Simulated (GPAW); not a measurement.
# Where the electrons go in GaN

GaN (space group P6₃mc, No. 186), a = 3.257 Å and c = 5.292 Å. Plotted is the PBE density from GPAW (a 550 eV cutoff and 7 × 7 × 4 k-points) minus the superposed densities of free spherical atoms, in a plane that holds the shortest Ga–N distance. The cell and the atoms were relaxed with PBE first. Red marks more electrons than in the free atoms, blue fewer; grey discs hide the 0.65 Å about each nucleus in or near the plane.

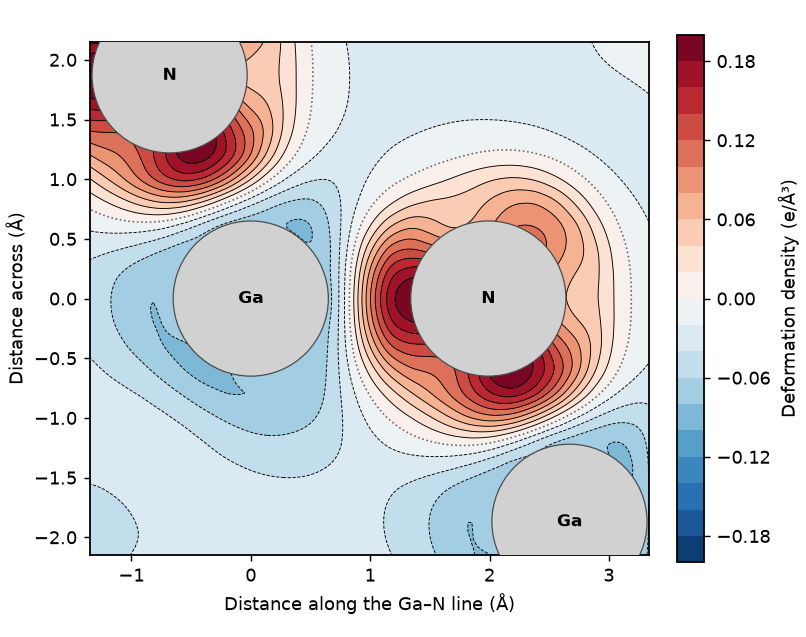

Ga and N are 1.99 Å apart. Halfway between them the deformation density is 0.105 e/Å³. Counted over the region closer to an atom than to any other, the charges are N −0.44 e and Ga +0.44 e (positive where electrons were lost).

Unless a measurement is named, the values are calculated.

The run (GPAW, SCF and density, PBE, GaN, 4 atoms, k-mesh 7×7×4, cutoff 550 eV) took 9.9 s on 4 MPI ranks of Arm Neoverse N1, shared host.
